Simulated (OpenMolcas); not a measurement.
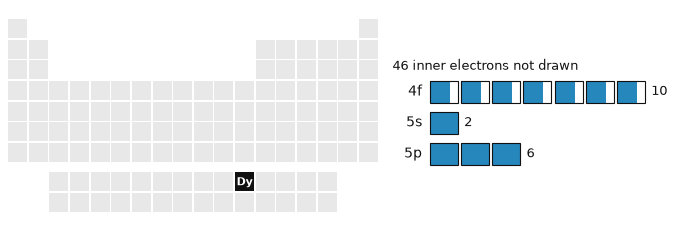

Left, the place of dysprosium in the periodic table; right, the outer shells of the leading configuration of the lowest level: a box for each of the 2l + 1 orbitals, shaded by the share of the shell that is filled, with the electron count at the right.

Multiconfigurational calculation for Dy²⁺ complex (part 1 of 2)

- system: Dy²⁺ with 6 ligands (F; octahedron, 2.38 Å), neutralised by 6 outer point charges of +0.67 e, whose field is part of the energies.
- method: state-averaged CASSCF, active space 10 electrons in the shell 4f, basis ANO-RCC-VTZP on the metal and ANO-RCC-VDZP on the ligands, DKH2 scalar Hamiltonian, spin-orbit coupling by RASSI with atomic mean-field integrals (OpenMolcas)

## Input
```
&GATEWAY
Coord
7

Dy 0.0 0.0 0.0
F 2.380000 0.000000 0.000000
F 0.000000 2.380000 0.000000
F -2.380000 0.000000 0.000000
F 0.000000 -2.380000 0.000000
F 0.000000 0.000000 2.380000
F 0.000000 0.000000 -2.380000
Basis=Dy.ANO-RCC-VTZP,F.ANO-RCC-VDZP
Group=XYZ
NoMove
AngMom=0.0 0.0 0.0
AMFI
RICD
XField
3 Angstrom 0
4.780000 0.000000 0.000000 0.666667
0.000000 4.780000 0.000000 0.666667
0.000000 0.000000 4.780000 0.666667
&SEWARD
&RASSCF
FileOrb=start.orb
Symmetry=1
Spin=5
nActEl=10 0 0
Inactive=30 27
Ras2=0 7
CIRoot=35 35 1
SDav=35
CIMx=300
Iter=150 100
PrWF=0.3
OrbListing=Nothing
MaxOrb=0
LevShft=1.0
>>> COPY $Project.JobIph JOB001
&RASSCF
FileOrb=start.orb
Symmetry=1
Spin=3
nActEl=10 0 0
Inactive=30 27
Ras2=0 7
CIRoot=162 162 1
SDav=210
CIMx=300
Iter=150 100
PrWF=0.3
OrbListing=Nothing
MaxOrb=0
CIOnly
LevShft=1.0
>>> COPY $Project.JobIph JOB002
&RASSCF
FileOrb=start.orb
Symmetry=1
Spin=1
nActEl=10 0 0
Inactive=30 27
Ras2=0 7
CIRoot=162 162 1
SDav=196
CIMx=300
Iter=150 100
PrWF=0.3
OrbListing=Nothing
MaxOrb=0
CIOnly
LevShft=1.0
>>> COPY $Project.JobIph JOB003
&RASSI
NrOfJobIphs=3 33 106 31
1 2 3 4 5 6 7 8 9 10 11 12 13 14 15 16 17 18 19 20 21 22 23 24 25 26 27
28 29 30 31 32 33
1 2 3 4 5 6 7 8 9 10 11 12 13 14 15 16 17 18 19 20 21 22 23 24 25 26 27
28 29 30 31 32 33 34 35 36 37 38 39 40 41 42 43 44 45 46 47 48 49 50 51
52 53 54 55 56 57 58 59 60 61 62 63 64 65 66 67 68 69 70 71 72 73 74 75
76 77 78 79 80 81 82 83 84 85 86 87 88 89 90 91 92 93 94 95 96 97 98 99
100 101 102 103 104 105 106
1 2 3 4 5 6 7 8 9 10 11 12 13 14 15 16 17 18 19 20 21 22 23 24 25 26 27
28 29 30 31
IphNames
JOB001
JOB002
JOB003
EJob
SpinOrbit
DIPRint=1.0
SOCoupling=1000.0
Subsets=2
Property=9
'ANGMOM' 1 'ANGMOM' 2 'ANGMOM' 3 'MLTPL  1' 1 'MLTPL  1' 2 'MLTPL  1' 3
'AMFI' 1 'AMFI' 2 'AMFI' 3
SOProperty=3
'ANGMOM' 1 'ANGMOM' 2 'ANGMOM' 3
```

The file start.orb holds starting orbitals from an earlier step. A driver script formed the levels outside the program, from RASSI's spin-orbit matrix and the active-space energies, averaged over the components of each term or state.

Run as:
```bash
OMP_NUM_THREADS=1 MOLCAS_MEM=2457 MOLCAS_PROJECT=a pymolcas a.inp > a.log  # once for each step of the input, in one work folder
```

## Log (extracts)
```
--- SEWARD ---
Basis set label: DY.ANO-RCC...8S7P5D3F2G1H.

      Electronic valence basis set:
      ------------------
      Associated Effective Charge  66.000000 au
      Associated Actual Charge     66.000000 au
      Nuclear Model: Point charge

      Shell  nPrim  nBasis  Cartesian Spherical Contaminant
         s      25       8        X
         p      22       7        X
         d      15       5                 X
         f      11       3                 X
         g       4       2                 X
         h       2       1                 X
                  Relativistic Douglas-Kroll-Hess integrals:
                    - DKH order of Hamiltonian: 2
                    - DKH order of Properties : 0
                  Atomic mean-field integrals
--- RASSCF ---
Wave function specifications:
      -----------------------------

      Number of closed shell electrons         114
      Number of electrons in active shells      10
      Max number of holes in RAS1 space          0
      Max nr of electrons in RAS3 space          0
      Number of inactive orbitals               57
      Number of active orbitals                  7
      Number of secondary orbitals             124
      Spin quantum number                      2.0
      State symmetry                             1
Orbital specifications:
      -----------------------

      Symmetry species                           1   2
                                                ag  au
      Frozen orbitals                            0   0
      Inactive orbitals                         30  27
      Active orbitals                            0   7
      RAS1 orbitals                              0   0
      RAS2 orbitals                              0   7
      RAS3 orbitals                              0   0
      Secondary orbitals                        63  61
      Deleted orbitals                           0   0
      Number of basis functions                 93  95
      Number of CSFs                            35
      Number of root(s) required                35
      Iter CI   SX   CI       RASSCF       Energy    max ROT     max BLB   max BLB  Level Ln srch  Step   QN
          iter iter root      energy       change     param      element    value   shift minimum  type update
 Nr of preliminary CI iterations:   1
      Total energies have been shifted. Add               -12000.00 au
        1   1   16    0  -744.36916260    0.00E+00  -6.69E-02   17  72 2 -3.50E-01*  0.57   0.00    SX    NO
        2   1   16    0  -745.10474955   -7.36E-01*  2.01E-02   13  64 1  7.75E-02*  0.55   0.00    SX    NO
        3   1   18    0  -745.12989107   -2.51E-02*  2.23E-02   29  36 2 -8.37E-02*  0.39   0.00    SX    NO
        4   1   16    0  -745.13163590   -1.74E-03*  2.21E-02   31  38 2  9.59E-02*  0.55   0.00    SX    NO
        5   1   17    0  -745.13152542    1.10E-04*  1.61E-02   31  38 2 -9.92E-02*  0.40   0.50    SX   YES
        6   1   15    0  -745.14163616   -1.01E-02* -4.18E-03   33  40 2  3.79E-02*  0.49   0.73    QN   YES
        7   1   14    0  -745.14338333   -1.75E-03* -1.18E-03   29  36 2  3.52E-03*  0.46   1.13    QN   YES
        8   1   13    0  -745.14346432   -8.10E-05* -1.17E-03   18  45 1 -1.30E-03*  0.46   1.49    QN   YES
        9   1   11    0  -745.14349030   -2.60E-05*  4.08E-04   31  38 2 -9.60E-04*  0.46   1.27    QN   YES
       10   1    9    0  -745.14349326   -2.96E-06*  7.65E-05   33  40 2 -2.31E-04*  0.46   1.20    QN   YES
       11   1    8    0  -745.14349351   -2.48E-07*  3.15E-05   30  33 1 -5.70E-05   0.46   1.26    QN   YES
       12   1    7    0  -745.14349354   -3.23E-08* -8.23E-06   31  38 2  2.79E-05   0.46   1.17    QN   YES
       13   1    6    0  -745.14349354   -3.40E-09  -1.31E-06   31  38 2  6.49E-06   0.46   1.05    QN   YES
      Convergence after 13 iterations
       14   1    6    0  -745.14349354   -5.46E-11  -1.31E-06   30  33 1  1.75E-06   0.46   1.05    QN   YES
      Natural orbitals and occupation numbers for root  1
      sym 2:   1.000000   1.153309   1.846691   1.153309   1.846691   1.846691   1.153309
      Natural orbitals and occupation numbers for root  2
      sym 2:   1.012197   1.568868   1.654918   1.339644   1.531672   1.465071   1.427629
      Natural orbitals and occupation numbers for root  3
      sym 2:   1.339607   1.427625   1.654949   1.465107   1.531619   1.568890   1.012203
::    RASSCF root number  1 Total energy: -12745.21865034
::    RASSCF root number  2 Total energy: -12745.21831431
::    RASSCF root number  3 Total energy: -12745.21831431
::    RASSCF root number  4 Total energy: -12745.21831431
::    RASSCF root number  5 Total energy: -12745.21808350
::    RASSCF root number  6 Total energy: -12745.21808350
::    RASSCF root number  7 Total energy: -12745.21715764
::    RASSCF root number  8 Total energy: -12745.21715764
::    RASSCF root number  9 Total energy: -12745.21715764
::    RASSCF root number 10 Total energy: -12745.21705103
::    RASSCF root number 11 Total energy: -12745.21705103
::    RASSCF root number 12 Total energy: -12745.21705103
::    RASSCF root number 13 Total energy: -12745.21703336
::    RASSCF root number 14 Total energy: -12745.14404091
::    RASSCF root number 15 Total energy: -12745.14404091
::    RASSCF root number 16 Total energy: -12745.14404091
::    RASSCF root number 17 Total energy: -12745.14353241
::    RASSCF root number 18 Total energy: -12745.14326329
::    RASSCF root number 19 Total energy: -12745.14326329
::    RASSCF root number 20 Total energy: -12745.14326329
::    RASSCF root number 21 Total energy: -12745.14271594
::    RASSCF root number 22 Total energy: -12745.10254043
::    RASSCF root number 23 Total energy: -12745.10254043
::    RASSCF root number 24 Total energy: -12745.10254043
::    RASSCF root number 25 Total energy: -12745.10119520
::    RASSCF root number 26 Total energy: -12745.10119520
::    RASSCF root number 27 Total energy: -12745.10027679
::    RASSCF root number 28 Total energy: -12745.10027679
::    RASSCF root number 29 Total energy: -12745.10027679
::    RASSCF root number 30 Total energy: -12745.09899887
--- RASSCF ---
Wave function specifications:
      -----------------------------

      Number of closed shell electrons         114
      Number of electrons in active shells      10
      Max number of holes in RAS1 space          0
      Max nr of electrons in RAS3 space          0
      Number of inactive orbitals               57
      Number of active orbitals                  7
      Number of secondary orbitals             124
      Spin quantum number                      1.0
      State symmetry                             1
Orbital specifications:
      -----------------------

      Symmetry species                           1   2
                                                ag  au
      Frozen orbitals                            0   0
      Inactive orbitals                         30  27
      Active orbitals                            0   7
      RAS1 orbitals                              0   0
      RAS2 orbitals                              0   7
      RAS3 orbitals                              0   0
      Secondary orbitals                        63  61
      Deleted orbitals                           0   0
      Number of basis functions                 93  95
      Number of CSFs                           210
      Number of root(s) required               162
      Iter CI   SX   CI       RASSCF       Energy    max ROT     max BLB   max BLB  Level Ln srch  Step   QN
          iter iter root      energy       change     param      element    value   shift minimum  type update
 Nr of preliminary CI iterations:   1
        1   1    0    0-12745.04322948    0.00E+00   0.00E+00   34  41 2 -9.81E-03*  0.00   0.00    SX    NO
      Natural orbitals and occupation numbers for root  1
      sym 2:   1.429363   1.448168   1.407338   1.407584   1.407338   1.452040   1.448168
      Natural orbitals and occupation numbers for root  2
      sym 2:   1.407739   1.447737   1.451851   1.407770   1.448071   1.429363   1.407470
      Natural orbitals and occupation numbers for root  3
      sym 2:   1.407469   1.447737   1.448071   1.407770   1.451851   1.429363   1.407740
::    RASSCF root number  1 Total energy: -12745.13002121
::    RASSCF root number  2 Total energy: -12745.13002121
::    RASSCF root number  3 Total energy: -12745.13002121
::    RASSCF root number  4 Total energy: -12745.13000948
::    RASSCF root number  5 Total energy: -12745.13000948
::    RASSCF root number  6 Total energy: -12745.13000948
::    RASSCF root number  7 Total energy: -12745.12971346
::    RASSCF root number  8 Total energy: -12745.12968887
::    RASSCF root number  9 Total energy: -12745.12968887
::    RASSCF root number 10 Total energy: -12745.12968887
::    RASSCF root number 11 Total energy: -12745.12967242
::    RASSCF root number 12 Total energy: -12745.12967242
::    RASSCF root number 13 Total energy: -12745.12960748
::    RASSCF root number 14 Total energy: -12745.12960748
::    RASSCF root number 15 Total energy: -12745.12960748
::    RASSCF root number 16 Total energy: -12745.10566748
::    RASSCF root number 17 Total energy: -12745.10566748
::    RASSCF root number 18 Total energy: -12745.10566748
::    RASSCF root number 19 Total energy: -12745.10565446
::    RASSCF root number 20 Total energy: -12745.10565446
::    RASSCF root number 21 Total energy: -12745.10565446
::    RASSCF root number 22 Total energy: -12745.10505611
::    RASSCF root number 23 Total energy: -12745.10505611
::    RASSCF root number 24 Total energy: -12745.10488077
::    RASSCF root number 25 Total energy: -12745.10488077
::    RASSCF root number 26 Total energy: -12745.10488077
::    RASSCF root number 27 Total energy: -12745.09603592
::    RASSCF root number 28 Total energy: -12745.09603592
::    RASSCF root number 29 Total energy: -12745.09603393
::    RASSCF root number 30 Total energy: -12745.09603393
--- RASSCF ---
Wave function specifications:
      -----------------------------

      Number of closed shell electrons         114
      Number of electrons in active shells      10
      Max number of holes in RAS1 space          0
      Max nr of electrons in RAS3 space          0
      Number of inactive orbitals               57
      Number of active orbitals                  7
      Number of secondary orbitals             124
      Spin quantum number                      0.0
      State symmetry                             1
Orbital specifications:
      -----------------------

      Symmetry species                           1   2
                                                ag  au
      Frozen orbitals                            0   0
      Inactive orbitals                         30  27
      Active orbitals                            0   7
      RAS1 orbitals                              0   0
      RAS2 orbitals                              0   7
      RAS3 orbitals                              0   0
      Secondary orbitals                        63  61
      Deleted orbitals                           0   0
      Number of basis functions                 93  95
      Number of CSFs                           196
      Number of root(s) required               162
      Iter CI   SX   CI       RASSCF       Energy    max ROT     max BLB   max BLB  Level Ln srch  Step   QN
          iter iter root      energy       change     param      element    value   shift minimum  type update
 Nr of preliminary CI iterations:   1
        1   1    0    0-12744.96873765    0.00E+00   0.00E+00   34  41 2 -1.69E-02*  0.00   0.00    SX    NO
      Natural orbitals and occupation numbers for root  1
      sym 2:   1.152227   1.294985   1.686617   1.297078   1.639226   1.649905   1.279962
      Natural orbitals and occupation numbers for root  2
      sym 2:   1.687171   1.152109   1.279884   1.294892   1.638795   1.649792   1.297357
      Natural orbitals and occupation numbers for root  3
      sym 2:   1.153699   1.294056   1.647061   1.281671   1.650047   1.678519   1.294947
::    RASSCF root number  1 Total energy: -12745.07644012
::    RASSCF root number  2 Total energy: -12745.07644012
::    RASSCF root number  3 Total energy: -12745.07644012
::    RASSCF root number  4 Total energy: -12745.07636712
::    RASSCF root number  5 Total energy: -12745.07636712
::    RASSCF root number  6 Total energy: -12745.07623379
::    RASSCF root number  7 Total energy: -12745.07623379
::    RASSCF root number  8 Total energy: -12745.07623379
::    RASSCF root number  9 Total energy: -12745.07613451
::    RASSCF root number 10 Total energy: -12745.07613451
::    RASSCF root number 11 Total energy: -12745.07613451
::    RASSCF root number 12 Total energy: -12745.07582190
::    RASSCF root number 13 Total energy: -12745.07561196
::    RASSCF root number 14 Total energy: -12745.07561196
::    RASSCF root number 15 Total energy: -12745.07561196
::    RASSCF root number 16 Total energy: -12745.07557153
::    RASSCF root number 17 Total energy: -12745.07557153
::    RASSCF root number 18 Total energy: -12745.06062708
::    RASSCF root number 19 Total energy: -12745.06062708
::    RASSCF root number 20 Total energy: -12745.06062708
::    RASSCF root number 21 Total energy: -12745.05914292
::    RASSCF root number 22 Total energy: -12745.05914292
::    RASSCF root number 23 Total energy: -12745.04903066
::    RASSCF root number 24 Total energy: -12745.04823390
::    RASSCF root number 25 Total energy: -12745.04823390
::    RASSCF root number 26 Total energy: -12745.04823390
::    RASSCF root number 27 Total energy: -12745.04754902
::    RASSCF root number 28 Total energy: -12745.04754902
::    RASSCF root number 29 Total energy: -12745.04649921
::    RASSCF root number 30 Total energy: -12745.04649921
```

(Continued in part 2.) Outcome of the run: converged.

Timing: the OpenMolcas run behind this (7 atoms in its input) needed 1.8 min of wall time on one thread of Arm Neoverse V2. The host was shared with other jobs.
